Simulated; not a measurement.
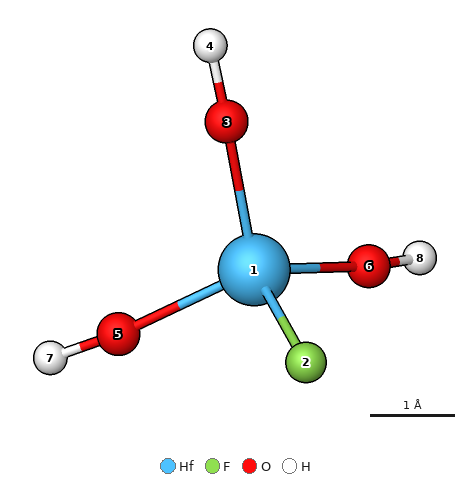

Fig. 1: The starting structure (ball-and-stick view, seen at a tilt; atoms are numbered from 1 in the order of the input). Sticks mark near contacts. Bond lengths as drawn: F–Hf 1.94 Å, Hf–O 1.93 Å and H–O 0.96 Å.

Nudged elastic band of HfH$_{3}$O$_{3}$F

The run: nudged elastic band of HfH$_{3}$O$_{3}$F. Method and program: UKS PBE-D4/def2-SVP.

One setting was made poor on purpose. It belongs to a series of runs on one base structure; here: band between the two ends. Figures and captions count atoms from 1; the log counts them from 0 in places.

Input file
```yaml
crystal:
  periodic: [false, false, false]
  atoms:
    - { symbol: Hf, position_ang: [0.313268, -0.193109, -0.034105] }
    - { symbol: F, position_ang: [1.95236, -1.209263, -0.224892] }
    - { symbol: O, position_ang: [-0.748571, -0.444817, -1.6313] }
    - { symbol: H, position_ang: [-1.351868, -0.504007, -2.380304] }
    - { symbol: O, position_ang: [0.77576, 1.672444, 0.187185] }
    - { symbol: O, position_ang: [-0.632333, -0.849228, 1.521048] }
    - { symbol: H, position_ang: [0.883644, 2.623717, 0.296741] }
    - { symbol: H, position_ang: [-1.192261, -1.095737, 2.265526] }
magnetization:
  spin_polarized: true
basis:
  gaussian: { orbitals: def2-SVP }
hamiltonian:
  xc: pbe
  dispersion: d4
neb:
  order_check: false
  images: 2
  f_tol: 0.05
  max_iterations: 60
  climbing: true
  final_atoms:
    - { symbol: Hf, position_ang: [-0.85696328, 0.79446259, 0.1619766] }
    - { symbol: F, position_ang: [0.23509576, -2.27627714, -0.5998571] }
    - { symbol: O, position_ang: [-0.35105775, 0.01048416, -1.39552867] }
    - { symbol: H, position_ang: [0.05839941, -1.42026781, -1.0785275] }
    - { symbol: O, position_ang: [0.3099594, 2.33022645, 0.49973616] }
    - { symbol: O, position_ang: [-0.42391322, -0.63820821, 1.39491683] }
    - { symbol: H, position_ang: [1.14050367, 2.65110255, 0.11211181] }
    - { symbol: H, position_ang: [-0.11202499, -1.4515226, 0.90507088] }
  initial_path:
    images:
      - { positions_ang: [[0.313268, -0.193109, -0.034105], [1.95236, -1.209263, -0.224892], [-0.748571, -0.444817, -1.6313], [-1.351868, -0.504007, -2.380304], [0.77576, 1.672444, 0.187185], [-0.632333, -0.849228, 1.521048], [0.883644, 2.623717, 0.296741], [-1.192261, -1.095737, 2.265526]] }
      - { positions_ang: [[-0.43712056, 0.33513927, 0.16774473], [1.4031497, -0.98670265, -0.38256725], [-0.90034701, -0.26742277, -1.45181978], [-0.34489167, -0.64655482, -1.57197492], [0.62101785, 1.81315464, 0.20105769], [-0.81849959, -0.76728425, 1.56236675], [1.13328801, 1.86113903, -0.10492729], [-0.65659773, -1.34146846, 1.58001906]] }
      - { positions_ang: [[-0.82719765, 0.6643298, 0.23310526], [0.83072829, -1.34237403, -0.50755562], [-0.76784259, -0.11565571, -1.37322934], [0.12519746, -0.95197509, -1.13804942], [0.46575099, 2.03241545, 0.3052414], [-0.74902633, -0.69694432, 1.52032303], [1.2189079, 1.87026755, -0.16647035], [-0.29651906, -1.46006365, 1.12653402]] }
      - { positions_ang: [[-0.85696328, 0.79446259, 0.1619766], [0.23509576, -2.27627714, -0.5998571], [-0.35105775, 0.01048416, -1.39552867], [0.05839941, -1.42026781, -1.0785275], [0.3099594, 2.33022645, 0.49973616], [-0.42391322, -0.63820821, 1.39491683], [1.14050367, 2.65110255, 0.11211181], [-0.11202499, -1.4515226, 0.90507088]] }
```

Command:
```bash
dft run input.yaml --threads 4 --pin off --max-ram 5120MiB --backend cpu --events-out ev --progress --plain --runs-dir out
```

Output
```
Engine: dft, aarch64-unknown-linux-gnu
Functional definition: PBE
  parameter kappa = 0.804
  parameter beta = 0.06672455060314922
  exchange = pbe_x(kappa = kappa, mu = beta*pi^2/3)
  correlation = pbe_c(beta = beta)
1065 factors; their error is unknown
mean field evaluation 1: about -10186.7062 eV, gradient 7.5e1 eV
mean field evaluation 2: about -10046.1630 eV, gradient 1.9e2 eV
mean field evaluation 4: about -10205.1545 eV, gradient 1.6e1 eV
mean field evaluation 8: about -10205.9771 eV, gradient 1.6e-1 eV
mean field evaluation 16: about -10205.9074 eV, gradient 1.3e-4 eV
mean field -10205.90741294 eV, -375.0601796129 hartree, gradient 2.2e-5 eV, S^2 0.000000; 0 other end points of the search recorded, 0 dependent functions left out
the calculation of the forces begins
reference -10205.90748769 eV, -375.0601823602 hartree; 24, 24 occupied and 79, 79 virtual orbitals, 1065 factors
1065 factors; their error is unknown
mean field evaluation 32: about -10202.7785 eV, gradient 1.7e-3 eV
mean field -10202.77854877 eV, -374.9451959754 hartree, gradient 3.5e-5 eV, S^2 0.000000; 0 other end points of the search recorded, 0 dependent functions left out
[... from here on the field's lines of each further geometry are left out, up to the last ...]
NEB iter   1: max|band force component| = 7.597e1 eV/Å  barrier→ = 27.9945 eV  barrier← = 24.8959 eV  Δτ_max = 0.1942 Å  (124 SCF iters)
NEB iter   2: max|band force component| = 9.896e0 eV/Å  barrier→ = 5.2312 eV  barrier← = 2.1326 eV  Δτ_max = 0.1898 Å  (76 SCF iters)
NEB iter   3: max|band force component| = 5.382e0 eV/Å  barrier→ = 3.3434 eV  barrier← = 0.2448 eV  Δτ_max = 0.1913 Å  (72 SCF iters)
NEB iter   4: max|band force component| = 2.004e0 eV/Å  barrier→ = 3.3589 eV  barrier← = 0.2603 eV  Δτ_max = 0.1942 Å  (77 SCF iters)
NEB iter   5: max|band force component| = 1.698e0 eV/Å  barrier→ = 3.1589 eV  barrier← = 0.0603 eV  Δτ_max = 0.1958 Å  (72 SCF iters)
NEB iter   6: max|band force component| = 1.455e0 eV/Å  barrier→ = 3.0986 eV  barrier← = 0.0000 eV  Δτ_max = 0.1956 Å  (72 SCF iters)
NEB iter   7: max|band force component| = 1.096e0 eV/Å  barrier→ = 3.0986 eV  barrier← = 0.0000 eV  Δτ_max = 0.1787 Å  (73 SCF iters)
NEB iter   8: max|band force component| = 1.126e0 eV/Å  barrier→ = 3.0986 eV  barrier← = 0.0000 eV  Δτ_max = 0.0859 Å  (67 SCF iters)
NEB iter   9: max|band force component| = 8.702e-1 eV/Å  barrier→ = 3.0986 eV  barrier← = 0.0000 eV  Δτ_max = 0.0873 Å  (74 SCF iters)
NEB iter  10: max|band force component| = 8.155e-1 eV/Å  barrier→ = 3.0986 eV  barrier← = 0.0000 eV  Δτ_max = 0.0867 Å  (69 SCF iters)
NEB iter  11: max|band force component| = 1.065e0 eV/Å  barrier→ = 3.0986 eV  barrier← = 0.0000 eV  Δτ_max = 0.0855 Å  (67 SCF iters)
NEB iter  12: max|band force component| = 5.602e-1 eV/Å  barrier→ = 3.0986 eV  barrier← = 0.0000 eV  Δτ_max = 0.1705 Å  (65 SCF iters)
NEB iter  13: max|band force component| = 1.582e0 eV/Å  barrier→ = 3.0986 eV  barrier← = 0.0000 eV  Δτ_max = 0.0897 Å  (71 SCF iters)
NEB iter  14: max|band force component| = 9.846e-1 eV/Å  barrier→ = 2.2921 eV  barrier← = -0.8065 eV  CI = image 2  Δτ_max = 0.1764 Å  (68 SCF iters)
NEB iter  15: max|band force component| = 1.299e0 eV/Å  barrier→ = 2.6521 eV  barrier← = -0.4465 eV  CI = image 2  Δτ_max = 0.1726 Å  (67 SCF iters)
NEB iter  16: max|band force component| = 1.067e0 eV/Å  barrier→ = 3.0747 eV  barrier← = -0.0239 eV  CI = image 2  Δτ_max = 0.1692 Å  (78 SCF iters)
NEB iter  17: max|band force component| = 9.462e-1 eV/Å  barrier→ = 3.2908 eV  barrier← = 0.1923 eV  CI = image 2  Δτ_max = 0.2000 Å  (73 SCF iters)
NEB iter  18: max|band force component| = 1.045e0 eV/Å  barrier→ = 3.4638 eV  barrier← = 0.3652 eV  CI = image 2  Δτ_max = 0.1928 Å  (76 SCF iters)
NEB iter  19: max|band force component| = 7.366e-1 eV/Å  barrier→ = 3.4301 eV  barrier← = 0.3315 eV  CI = image 2  Δτ_max = 0.1980 Å  (74 SCF iters)
NEB iter  20: max|band force component| = 4.671e-1 eV/Å  barrier→ = 3.3229 eV  barrier← = 0.2243 eV  CI = image 2  Δτ_max = 0.1958 Å  (70 SCF iters)
NEB iter  21: max|band force component| = 3.770e-1 eV/Å  barrier→ = 3.2244 eV  barrier← = 0.1258 eV  CI = image 2  Δτ_max = 0.1929 Å  (70 SCF iters)
NEB iter  22: max|band force component| = 5.830e-1 eV/Å  barrier→ = 3.1235 eV  barrier← = 0.0249 eV  CI = image 2  Δτ_max = 0.1959 Å  (72 SCF iters)
NEB iter  23: max|band force component| = 2.064e0 eV/Å  barrier→ = 3.1868 eV  barrier← = 0.0882 eV  CI = image 2  Δτ_max = 0.0967 Å  (70 SCF iters)
NEB iter  24: max|band force component| = 8.720e-1 eV/Å  barrier→ = 3.1254 eV  barrier← = 0.0268 eV  CI = image 2  Δτ_max = 0.1985 Å  (77 SCF iters)
NEB iter  25: max|band force component| = 3.388e-1 eV/Å  barrier→ = 3.1318 eV  barrier← = 0.0332 eV  CI = image 2  Δτ_max = 0.1128 Å  (69 SCF iters)
NEB iter  26: max|band force component| = 1.502e-1 eV/Å  barrier→ = 3.1184 eV  barrier← = 0.0198 eV  CI = image 2  Δτ_max = 0.0372 Å  (76 SCF iters)
NEB iter  27: max|band force component| = 6.342e-2 eV/Å  barrier→ = 3.1173 eV  barrier← = 0.0187 eV  CI = image 2  Δτ_max = 0.0396 Å  (66 SCF iters)
NEB iter  28: max|band force component| = 1.068e-1 eV/Å  barrier→ = 3.1177 eV  barrier← = 0.0191 eV  CI = image 2  Δτ_max = 0.0198 Å  (63 SCF iters)
NEB iter  29: max|band force component| = 6.901e-2 eV/Å  barrier→ = 3.1179 eV  barrier← = 0.0193 eV  CI = image 2  Δτ_max = 0.0198 Å  (66 SCF iters)
NEB iter  30: max|band force component| = 5.171e-2 eV/Å  barrier→ = 3.1179 eV  barrier← = 0.0193 eV  CI = image 2  Δτ_max = 0.0078 Å  (67 SCF iters)
the calculation of the forces begins
reference -10204.66629154 eV, -375.0145692427 hartree; 24, 24 occupied and 79, 79 virtual orbitals, 1065 factors
1065 factors; their error is unknown
mean field evaluation 576: about -10202.7614 eV, gradient 1.2e-1 eV
mean field -10202.76145499 eV, -374.9445677908 hartree, gradient 1.5e-5 eV, S^2 0.000000; 1 other end points of the search recorded, 0 dependent functions left out
the calculation of the forces begins
reference -10202.76152059 eV, -374.9445702015 hartree; 24, 24 occupied and 79, 79 virtual orbitals, 1065 factors
NEB iter  31: max|band force component| = 3.030e-2 eV/Å  barrier→ = 3.1179 eV  barrier← = 0.0193 eV  CI = image 2  Δτ_max = 0.0000 Å  (135 SCF iters)
```

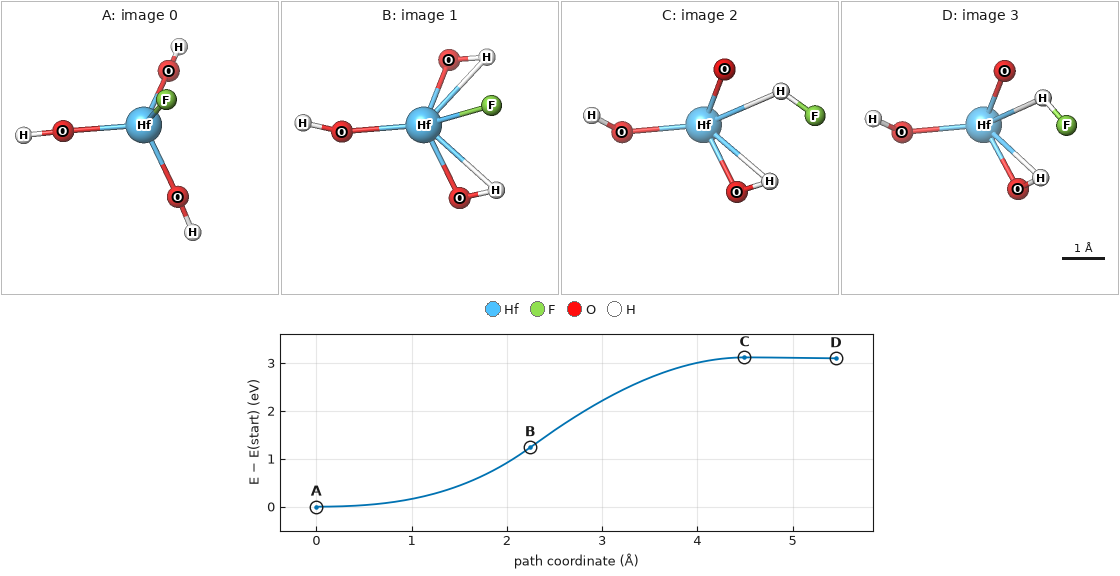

Fig. 2: Images of the last band (counted from 0; ball-and-stick, seen at a tilt) above the energy along the path; the line is a cubic interpolation that uses the forces. The highest image is number 2, 3.118 eV above the start and 0.019 eV above the end (the climbing image); the end lies 3.099 eV above the start. The path is 5.46 Å long. The band converged in 31 iterations.

```
Total energy: -10202.91464396 eV, -374.9501973815 hartree
Atom 0 at    -0.596913     0.696386     0.068404 Å, force     0.011318    -0.031952     0.002118 eV/Å
Atom 1 at    -0.472226    -2.308305    -0.631024 Å, force    -0.010785    -0.024838     0.015018 eV/Å
Atom 2 at     0.118071    -0.050326    -1.430058 Å, force    -0.007582     0.005276     0.014703 eV/Å
Atom 3 at    -0.116549    -1.507128    -1.116963 Å, force     0.008996     0.027455    -0.020967 eV/Å
Atom 4 at     0.300787     2.387590     0.465246 Å, force     0.002379     0.009009     0.001094 eV/Å
Atom 5 at    -0.199954    -0.598940     1.474786 Å, force    -0.006788     0.008737    -0.026605 eV/Å
Atom 6 at     1.054171     2.876967     0.097029 Å, force     0.000491    -0.000724     0.001262 eV/Å
Atom 7 at    -0.087388    -1.496245     1.072479 Å, force     0.001971     0.007036     0.013377 eV/Å
Dipole moment:    -0.613746     0.763687     0.036292 e Å
this run last wrote the band of iteration 31 to [file]
```

The last band as extended XYZ (Å, eV, eV/Å)
```
8
Properties=species:S:1:pos:R:3:forces:R:3 image=0 energy=-10206.03245
Hf    0.3133   -0.1931   -0.0341    0.0036  -0.0023  -0.0010
F     1.9524   -1.2093   -0.2249    0.0008  -0.0001   0.0005
O    -0.7486   -0.4448   -1.6313   -0.0004  -0.0004  -0.0011
H    -1.3519   -0.5040   -2.3803   -0.0009   0.0008   0.0008
O     0.7758    1.6724    0.1872   -0.0019   0.0011  -0.0005
O    -0.6323   -0.8492    1.5210   -0.0017   0.0008  -0.0007
H     0.8836    2.6237    0.2967    0.0002  -0.0006   0.0012
H    -1.1923   -1.0957    2.2655    0.0004   0.0006   0.0008
8
Properties=species:S:1:pos:R:3:forces:R:3 image=1 energy=-10204.79148
Hf    0.1017    0.1633    0.0485    0.4941  -0.3938  -0.0005
F     0.7149   -1.7127   -0.2453    0.8758   0.4273   0.2738
O    -0.6584   -0.1544   -1.7231   -0.5743  -0.0614  -0.2137
H    -0.5387   -1.1347   -1.7429   -0.3007   0.2705  -0.4596
O     0.5917    2.0516    0.2876    0.2087  -0.2436  -0.1223
O    -0.7017   -0.5751    1.6777   -0.3512   0.0107   0.1368
H     1.0417    2.8971    0.1582   -0.0305   0.0207   0.0566
H    -0.5511   -1.5352    1.5393   -0.3220  -0.0304   0.3289
8
Properties=species:S:1:pos:R:3:forces:R:3 image=2 energy=-10202.91458
Hf   -0.5969    0.6964    0.0684    0.0113  -0.0320   0.0021
F    -0.4722   -2.3083   -0.6310   -0.0108  -0.0248   0.0150
O     0.1181   -0.0503   -1.4301   -0.0076   0.0053   0.0147
H    -0.1165   -1.5071   -1.1170    0.0090   0.0275  -0.0210
O     0.3008    2.3876    0.4652    0.0024   0.0090   0.0011
O    -0.2000   -0.5989    1.4748   -0.0068   0.0087  -0.0266
H     1.0542    2.8770    0.0970    0.0005  -0.0007   0.0013
H    -0.0874   -1.4962    1.0725    0.0020   0.0070   0.0134
8
Properties=species:S:1:pos:R:3:forces:R:3 image=3 energy=-10202.93387
Hf   -0.8570    0.7945    0.1620   -0.0088  -0.0053  -0.0084
F     0.2351   -2.2763   -0.5999   -0.0014  -0.0107  -0.0006
O    -0.3511    0.0105   -1.3955   -0.0003  -0.0024   0.0011
H     0.0584   -1.4203   -1.0785   -0.0027   0.0076  -0.0001
O     0.3100    2.3302    0.4997    0.0173   0.0069  -0.0061
O    -0.4239   -0.6382    1.3949    0.0002  -0.0019   0.0031
H     1.1405    2.6511    0.1121   -0.0069   0.0102   0.0088
H    -0.1120   -1.4515    0.9051    0.0025  -0.0045   0.0023
```

Key numbers

| quantity | value |
| --- | --- |
| outcome | converged |
| highest image above the start | 3.118 eV |
| highest image above the end | 0.019 eV |
| hardware | 4 threads of Arm Neoverse N1, 16 GiB of memory available, shared host |
| wall time | 3.2 min (CPU time 12 min) |
| peak memory | 0.2 GiB |

Notes

A deliberately poor setting: few images. Whether the highest image is a saddle point, and of what order, was not checked.
